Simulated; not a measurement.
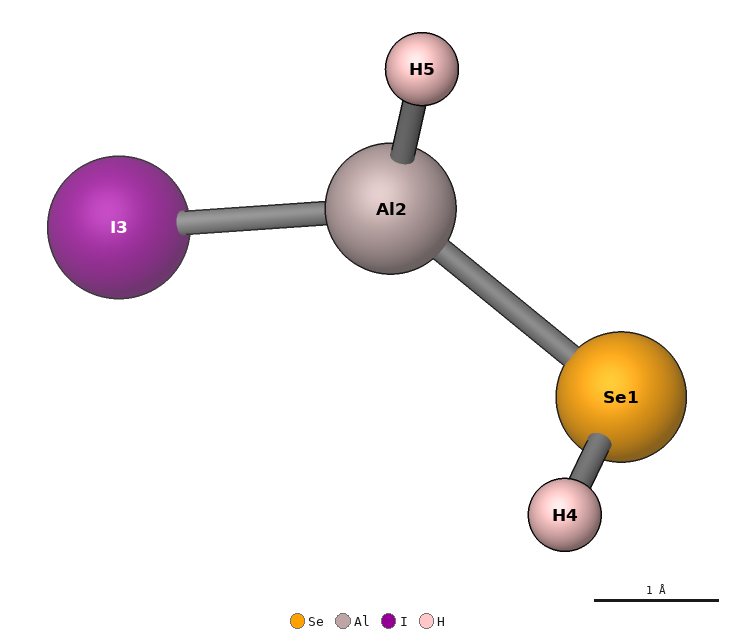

(Drawn from a calculation with the program.)

Orthographic view. Distant atoms are faded towards the background colour. Geometry: atoms displaced at random (about 0.1 Å) from a stationary point of GFN2-xTB.

Write a Z-matrix (Å, degrees) in the order of the atom numbers, with these reference atoms: 2 to 1; 3 to 2, 1; 4 to 1, 2, 3; 5 to 2, 1, 4.

```
Se 
Al   1   2.410
I    2   2.463   1   128.3
H    1   1.378   2    97.9   3   -80.1
H    2   1.414   1   113.8   4   101.6
```

Time and hardware: the CCSD(T)/def2-TZVPP run behind this (5 atoms in its input) took 3.4 min of wall time on 4 threads (processor not recorded). The program was a development build.
